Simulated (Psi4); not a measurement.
# LiBr (SMILES [Li][Br]): SVWN5/aug-cc-pVTZ

What is the vertical ionisation energy of LiBr at SVWN5/aug-cc-pVTZ? 

Program for the calculation: Psi4 1.11.

4 further runs of the same task are left out: 2 that didn't finish, 2 set aside as unsound or not needed.

## (1) The system as given

The species is LiBr (2 atoms), meant as a singlet with charge 0. SMILES: `[Li][Br]`. Geometry: relaxed at PBE0-D4/def2-TZVP.

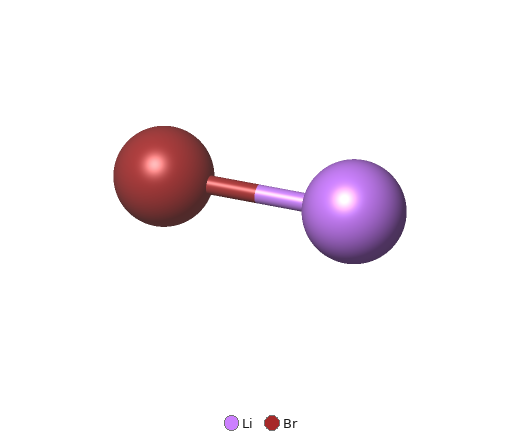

The structure, seen from a chosen angle (lithium purple, bromine red).

## (2) The energy at SVWN5/aug-cc-pVTZ

File brli.xyz:

```xyz
2
BrLi
Li    -0.910300     0.277700    -0.476100
Br     0.939700    -0.337900     0.480100
```

File calc.py:

```python
import psi4

psi4.set_memory(1600000000)
psi4.set_num_threads(1)
psi4.core.set_output_file('run.log', False)

with open('brli.xyz') as f:
    atoms = ''.join(f.readlines()[2:])
m = psi4.geometry('0 1\n' + atoms + 'symmetry c1\nno_reorient\nno_com')

options = {'basis': 'aug-cc-pVTZ', 'puream': True, 'e_convergence': 1e-09, 'd_convergence': 1e-08, 'scf_type': 'pk', 'dft_radial_points': 99, 'dft_spherical_points': 590}
psi4.set_options(options)

e_tot, wfn = psi4.energy("scf", dft_functional={"name": "SVWN5", "x_functionals": {"LDA_X": {}}, "c_functionals": {"LDA_C_VWN": {}}}, molecule=m, return_wfn=True)
psi4.oeprop(wfn, "MULLIKEN_CHARGES", "QUADRUPOLE", "MAYER_INDICES", title="SCF")
print(f'total energy {e_tot:.8f} hartree = {e_tot * 27.211386:.5f} eV')
```

On the command line:

```console
$ python calc.py
```

run.log:

```text
[...]
  Running in c1 symmetry.
[...]
  Nuclear repulsion =   25.586658977601275
[...]
  Multiplicity = 1
[...]
  Nalpha       = 19
  Nbeta        = 19
[...]
    Number of basis functions: 105
[...]
   @RKS iter   1: -2577.66618157982066   -1.20520e+00   1.33093e-02 ADIIS/DIIS
[...]
   @RKS iter  10: -2578.11508382956163   -4.54747e-12   2.23518e-09 DIIS
[...]
    Orbital Energies [Eh]
    ---------------------
    Doubly Occupied:
       1A   -480.127810     2A    -61.659600     3A    -55.633273
       4A    -55.632942     5A    -55.632942     6A     -8.302795
       7A     -6.193262     8A     -6.192209     9A     -6.192209
      10A     -2.419381    11A     -2.418924    12A     -2.418924
      13A     -2.418082    14A     -2.418081    15A     -1.878327
      16A     -0.626842    17A     -0.235922    18A     -0.212442
      19A     -0.212442
[...]
  @RKS Final Energy: -2578.11508382956163
   => Energetics <=
    Nuclear Repulsion Energy =             25.5866589776012745
    One-Electron Energy =               -3645.2954422559637351
    Two-Electron Energy =                1131.0930714226631153
    DFT Exchange-Correlation Energy =     -89.4993719738620399
    Empirical Dispersion Energy =           0.0000000000000000
    VV10 Nonlocal Energy =                  0.0000000000000000
    Total Energy =                      -2578.1150838295616268
[...]
 Multipole Moments:
 ------------------------------------------------------------------------------------
     Multipole            Electronic (a.u.)      Nuclear  (a.u.)        Total (a.u.)
 ------------------------------------------------------------------------------------
 L = 1.  Multiply by 2.5417464519 to convert [e a0] to [Debye]
 Dipole X            :        -59.3252622           56.9914943           -2.3337678
 Dipole Y            :         21.5510922          -20.7745152            0.7765770
 Dipole Z            :        -30.2611597           29.0549171           -1.2062426
 Magnitude           :                                                    2.7394462
 L = 2.  Multiply by 1.3450342976 to convert [e a0^2] to [Debye ang]
 Quadrupole XX       :       -133.6420321          119.2457161          -14.3963161
 Quadrupole XY       :         41.6163072          -42.3947281           -0.7784209
[...]
  Mulliken Charges: (a.u.)
   Center  Symbol    Alpha    Beta     Spin     Total
       1    LI     1.34811  1.34811  0.00000  0.30379
       2    BR    17.65189 17.65189  0.00000 -0.30379
   Total alpha = 19.00000, Total beta = 19.00000, Total charge =  0.00000
  Mayer Bond Indices:
[...]
```

Standard output:

```text
total energy -2578.11508383 hartree = -70154.08470 eV
```

It took 24 s on 1 thread of Intel Xeon Platinum 8375C at 2.90GHz (Ice Lake), shared host; peak memory 1.4 GiB.

## (3) The doublet cation at the same level

File job.dat:

```
memory 1.6 GB

molecule m {
  1 2
  Li
  Br 1 R2

  R2 = 2.171585
  symmetry c1
  no_reorient
  no_com
}

set {
  basis                aug-cc-pVTZ
  reference            uks
  puream               true
  e_convergence        1e-09
  d_convergence        1e-06
  scf_type             pk
  dft_radial_points    99
  dft_spherical_points 590
  maxiter              150
  level_shift          0.3
  level_shift_cutoff   1e-09
}

e, wfn = energy('scf', dft_functional={"name": "SVWN5", "x_functionals": {"LDA_X": {}}, "c_functionals": {"LDA_C_VWN": {}}}, return_wfn=True)
```

On the command line:

```console
$ psi4 -i job.dat -o job.out -n 1
```

job.out:

```text
[...]
  Running in c1 symmetry.
[...]
  Nuclear repulsion =   25.586660029586689
[...]
  Multiplicity = 2
[...]
  Nalpha       = 19
  Nbeta        = 18
[...]
    Number of basis functions: 105
[...]
   @UKS iter   1: -2577.50730045966839   -1.04632e+00   1.14830e-02 ADIIS/DIIS/SHIFT
[...]
   @UKS iter  11: -2577.75675151358382   -6.93944e-10   9.00094e-08 DIIS/SHIFT
[...]
   @S^2 Observed:                7.512357680E-01
[...]
    Orbital Energies [Eh]
    ---------------------
    Alpha Occupied:
       1A   -480.482324     2A    -62.012118     3A    -55.991123
       4A    -55.983943     5A    -55.983335     6A     -8.655485
       7A     -6.558882     8A     -6.539607     9A     -6.537668
      10A     -2.781786    11A     -2.777476    12A     -2.775933
      13A     -2.761690    14A     -2.761612    15A     -2.118431
      16A     -0.970038    17A     -0.561919    18A     -0.545856
      19A     -0.519609
    Alpha Virtual:
      20A      0.073836    21A      0.107124    22A      0.113735
      23A      0.154600    24A      0.203225    25A      0.204911
[...]
  @UKS Final Energy: -2577.75675151358382
   => Energetics <=
    Nuclear Repulsion Energy =             25.5866600295866888
    One-Electron Energy =               -3632.4479772346467144
    Two-Electron Energy =                1118.3360350344332801
    DFT Exchange-Correlation Energy =     -89.2314693429570127
    Empirical Dispersion Energy =           0.0000000000000000
    VV10 Nonlocal Energy =                  0.0000000000000000
    Total Energy =                      -2577.7567515135838221
[...]
 Multipole Moments:
 ------------------------------------------------------------------------------------
     Multipole            Electronic (a.u.)      Nuclear  (a.u.)        Total (a.u.)
 ------------------------------------------------------------------------------------
 L = 1.  Multiply by 2.5417464519 to convert [e a0] to [Debye]
 Dipole X            :          0.0000000            0.0000000            0.0000000
 Dipole Y            :         -0.0000000            0.0000000           -0.0000000
 Dipole Z            :         -3.2700995            0.4204783           -2.8496211
 Magnitude           :                                                    2.8496211
[...]
```

It took 26 s on 1 thread of Intel Xeon Platinum 8375C at 2.90GHz (Ice Lake), shared host; peak memory 1.4 GiB.

## (4) What came out

At SVWN5/aug-cc-pVTZ:

| quantity | value |
| --- | --- |
| singlet LiBr: total energy | -2578.11508 Eh |
| singlet LiBr: dipole moment | 6.96 D |
| singlet LiBr: HOMO energy | -5.78 eV |
| singlet LiBr: LUMO energy | -1.79 eV |
| singlet LiBr: HOMO–LUMO gap | 3.99 eV |
| doublet cation: total energy | -2577.75675 Eh |
| doublet cation: HOMO energy (highest over α and β) | -13.75 eV |
| doublet cation: ⟨S²⟩ | 0.751 |
| vertical ionisation energy (to the doublet cation) | 9.751 eV |

The vertical ionisation energy comes to 9.75 eV (225 kcal/mol). The negative HOMO energy of the first species, 5.78 eV, lies 3.97 eV below that difference.
